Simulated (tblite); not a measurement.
# C3H6Si (SMILES C=C[Si]C) at GFN2-xTB

What is the energy difference between two shapes of C3H6Si at GFN2-xTB? The job is set up through a Python script.

Program for the calculation: tblite 0.8.0.

16 further runs of the same task are left out: 16 set aside as unsound or not needed.

### Step 1. The system as given

C3H6Si has 10 atoms, charge 0, and is taken as a triplet. As SMILES, `C=C[Si]C`. Geometry: optimised at GFN2-xTB.

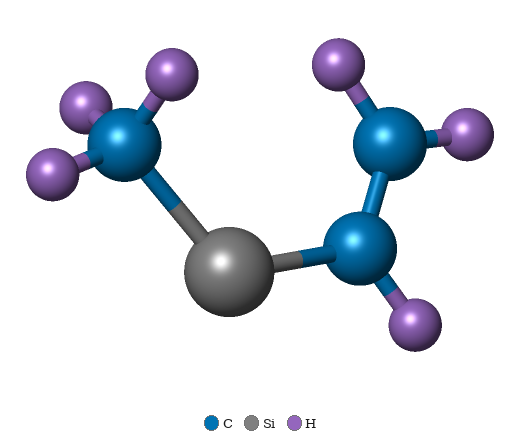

Viewed from a chosen angle; carbon blue, silicon grey, hydrogen purple.

### Step 2. The harmonic vibrations at GFN2-xTB

geom.xyz reads:

```xyz
10
start geometry
C     -0.669031     1.650113     0.202415
C      0.080467     1.243499    -0.832990
Si     0.756894    -0.462873    -1.016189
C      0.425540    -1.807266     0.296165
H     -0.931866     0.992813     1.014263
H     -1.042821     2.658603     0.266751
H      0.311727     1.949989    -1.618983
H      0.898151    -2.746509     0.026214
H      0.813840    -1.497190     1.263334
H     -0.642891    -1.981187     0.399019
```

run.py reads:

```python
import json
import numpy as np
from tblite.interface import Calculator
from tblite.interface import symbols_to_numbers
from ase.data import atomic_masses

symbols = list(map(str, np.loadtxt("geom.xyz", skiprows=2, usecols=0, dtype=str, ndmin=1)))
numbers = np.array(symbols_to_numbers(symbols))
positions = np.loadtxt("geom.xyz", skiprows=2, usecols=(1, 2, 3), ndmin=2) / 0.5291772

xtb = Calculator("GFN2-xTB", numbers, positions, charge=0, uhf=2)
xtb.set("verbosity", 0)
xtb.set("accuracy", 0.01)
xtb.add("spin-polarization", 1.0)
res = xtb.singlepoint()
h = 0.005  # bohr
n = positions.size
H, D = np.zeros((n, n)), np.zeros((n, 3))
for a in range(n):
    g, d = [], []
    for sign in (1, -1):
        x = positions.ravel().copy()
        x[a] += sign * h
        xtb.update(x.reshape(-1, 3))
        y = xtb.singlepoint()
        g.append(y.get('gradient').ravel())
        d.append(y.get('dipole'))
    H[a], D[a] = (g[0] - g[1]) / (2 * h), (d[0] - d[1]) / (2 * h)
mass = np.repeat(atomic_masses[numbers], 3)
H = (H + H.T) / 2 / np.sqrt(np.outer(mass, mass))
# project out translations and rotations
com = positions - atomic_masses[numbers] @ positions / atomic_masses[numbers].sum()
T = [np.tile(v, len(numbers)) for v in np.eye(3)] + [np.cross(com, v).ravel() for v in np.eye(3)]
U, sv, _ = np.linalg.svd((np.array(T) * np.sqrt(mass)).T)
Q = U[:, (sv > 1e-3 * sv.max()).sum():]
w, V = np.linalg.eigh(Q.T @ H @ Q)
freq = np.sign(w) * np.sqrt(np.abs(w)) * 5140.487
inten = (((Q @ V).T / np.sqrt(mass)) @ D) ** 2
inten = inten.sum(axis=1) * 974.88
print(f"E = {res.get('energy'):.8f} Eh, max gradient {np.abs(res.get('gradient')).max():.2e} Eh/bohr")
print("mode   frequency/cm^-1   IR/(km/mol)")
for i, (v, s) in enumerate(zip(freq, inten), 1):
    print(f"{i:4d} {v:14.2f} {s:14.3f}")
zpe = freq[freq > 0].sum() / 2 / 219474.63
print(f"imaginary modes: {(freq < -10).sum()}, zero-point energy {zpe:.6f} Eh = {zpe * 2625.4996:.4f} kJ/mol")
out = {k: np.asarray(res.get(k)).tolist() for k in ("energy", "gradient", "charges", "dipole", "orbital-energies", "orbital-occupations")}
out.update(symbols=symbols, positions=(positions * 0.529177210903).tolist(), frequencies=freq.tolist(), intensities=inten.tolist(), zpe=zpe)
json.dump(out, open("results.json", "w"))
```

On the command line:

```console
$ python run.py
```

Log:

```text
E = -11.05660071 Eh, max gradient 2.83e-05 Eh/bohr
mode   frequency/cm^-1   IR/(km/mol)
   1          70.49          0.010
   2         122.61          1.267
   3         158.45          0.189
   4         358.46         10.517
   5         484.58          5.341
   6         657.14         18.750
   7         803.02          9.206
   8         803.65         52.041
   9         830.23         14.025
  10         832.26         31.570
  11         951.64          9.378
  12        1007.86          8.526
  13        1256.79          5.409
  14        1345.85          1.935
  15        1391.94         59.463
  16        1481.40          3.478
  17        1482.68          1.000
  18        1533.78        120.251
  19        3012.55         13.354
  20        3014.10         25.698
  21        3041.91         33.433
  22        3044.97         19.559
  23        3086.99         11.447
  24        3109.42         65.227
imaginary modes: 0, zero-point energy 0.077191 Eh = 202.6640 kJ/mol
```

Run time: 1.5 s. Hardware: 1 thread of Intel Xeon at 2.50GHz (Skylake/Cascade Lake), shared host.

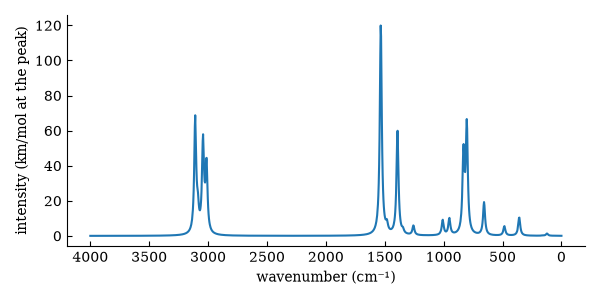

Harmonic infrared spectrum, unscaled, lines broadened by 10 cm⁻¹.

### Step 3. The distorted shape: energy and gradient at GFN2-xTB

script.py reads:

```python
import json
import numpy as np
from tblite.interface import Calculator
from tblite.interface import symbols_to_numbers

geometry = """
C     -0.810323     1.281895     0.579888
C     -0.023443     0.888165    -0.443712
Si     0.674577    -0.803795    -0.608942
C      0.318057    -2.160545     0.691198
H     -1.082943     0.618295     1.382698
H     -1.200433     2.284295     0.634278
H      0.332800     1.960840    -1.608160
H      0.695467    -3.128395     0.374108
H      0.782487    -1.909845     1.642778
H     -0.755013    -2.249095     0.849378
"""
lines = [l.split() for l in geometry.strip().splitlines()]
symbols = [l[0] for l in lines]
numbers = np.array(symbols_to_numbers(symbols))
positions = np.array([l[1:4] for l in lines], float) / 0.5291772

tb = Calculator("GFN2-xTB", numbers, positions, charge=0, uhf=2)
tb.set("accuracy", 0.1)
tb.add("spin-polarization", 1.0)
res = tb.singlepoint()

print(f"Total energy: {res.get('energy'):.8f} Eh")
eps = np.atleast_2d(res.get("orbital-energies")) * 27.211386
occ = np.atleast_2d(res.get("orbital-occupations"))
filled = occ.sum(axis=0) if eps.shape[0] == 1 else occ[0]
homo = np.nonzero(filled > 0.5)[0].max()
print(f"HOMO {eps[0, homo]:.4f} eV")
if homo + 1 < eps.shape[1]:
    print(f"LUMO {eps[0, homo + 1]:.4f} eV, gap {eps[0, homo + 1] - eps[0, homo]:.4f} eV")
mu = res.get("dipole") * 2.541746
print(f"dipole: {np.linalg.norm(mu):.4f} D, components " + " ".join(f"{c:.4f}" for c in mu))
q = res.get("charges")
g = res.get("gradient")
print("atom     charge      dE/dx        dE/dy        dE/dz   (Eh/bohr)")
for i, s in enumerate(symbols):
    print(f"{s:<2}{i + 1:<3} {q[i]:9.4f} {g[i, 0]:12.7f} {g[i, 1]:12.7f} {g[i, 2]:12.7f}")
print(f"gradient norm {np.linalg.norm(g):.6f} Eh/bohr")
out = {k: np.asarray(res.get(k)).tolist() for k in ("energy", "gradient", "charges", "dipole", "orbital-energies", "orbital-occupations")}
out.update(symbols=symbols, positions=(positions * 0.529177210903).tolist())
json.dump(out, open("results.json", "w"))
```

On the command line:

```console
$ python script.py
```

Log:

```text
------------------------------------------------------------
  cycle        total energy    energy error   density error
------------------------------------------------------------
      1     -10.81313578426  -1.0975125E+01   1.7419584E-01
      2     -10.83020016661  -1.7064382E-02   1.8316274E-01
      3     -10.98730498960  -1.5710482E-01   1.1303339E-01
      4     -10.96332892793   2.3976062E-02   6.5376243E-02
      5     -10.98197202913  -1.8643101E-02   2.4582438E-02
      6     -10.99049083672  -8.5188076E-03   9.5274371E-03
      7     -10.99094488664  -4.5404993E-04   6.3520515E-03
      8     -10.99100034902  -5.5462380E-05   1.3230101E-03
      9     -10.99100363769  -3.2886665E-06   9.5113069E-04
     10     -10.99100675620  -3.1185130E-06   3.6291760E-04
     11     -10.99100687626  -1.2005706E-07   1.9356864E-04
     12     -10.99100693614  -5.9880605E-08   4.8171817E-05
     13     -10.99100693964  -3.4975329E-09   1.9527695E-05
     14     -10.99100694055  -9.0980734E-10   8.6135449E-06
     15     -10.99100694078  -2.3633895E-10   8.6892522E-06
     16     -10.99100694082  -3.6388670E-11   7.7378381E-07
------------------------------------------------------------

 total:                                   0.018 sec
Total energy: -10.99100694 Eh
HOMO -7.4911 eV
LUMO -5.8553 eV, gap 1.6359 eV
dipole: 1.9783 D, components 0.0267 -1.7481 0.9257
atom     charge      dE/dx        dE/dy        dE/dz   (Eh/bohr)
C 1     -0.1048   -0.0090601   -0.0068968    0.0182402
C 2     -0.0738   -0.0059001   -0.0419517    0.0328635
Si3      0.2722   -0.0018259   -0.0041049    0.0052609
C 4     -0.1613    0.0005103   -0.0007183   -0.0003740
H 5      0.0271   -0.0013286    0.0016137    0.0011174
H 6      0.0324    0.0004337    0.0005494   -0.0010371
H 7     -0.0677    0.0173237    0.0517655   -0.0564273
H 8      0.0321   -0.0000424   -0.0003420    0.0002149
H 9      0.0226    0.0001989    0.0000033    0.0001808
H 10     0.0213   -0.0003095    0.0000818   -0.0000394
gradient norm 0.097761 Eh/bohr
```

Wall time 0.38 s (1 thread of Intel Xeon at 2.50GHz (Skylake/Cascade Lake), shared host).

### Step 4. Results

Level: GFN2-xTB.

```
                                              quantity         value
                             first shape: total energy  -11.05660 Eh
                            first shape: dipole moment        1.06 D
    first shape: HOMO energy (as the program lists it)      -7.44 eV
    first shape: LUMO energy (as the program lists it)      -5.37 eV
                 first shape: largest force on an atom    0.002 eV/Å
               first shape: lowest harmonic wavenumber       70 cm⁻¹
              first shape: highest harmonic wavenumber     3109 cm⁻¹
                        first shape: zero-point energy  202.7 kJ/mol
                         distorted shape: total energy  -10.99101 Eh
                        distorted shape: dipole moment        1.98 D
distorted shape: HOMO energy (as the program lists it)      -7.49 eV
distorted shape: LUMO energy (as the program lists it)      -5.86 eV
             distorted shape: largest force on an atom    4.037 eV/Å
                energy change with the atoms displaced      1.785 eV
```

What this shows: With the atoms displaced the energy rises by 1.78 eV (172 kJ/mol). All 24 modes (first shape) are real, so the shape is a minimum at this level. Mulliken charges (first shape) run from -0.16 on C4 to +0.27 on Si3.
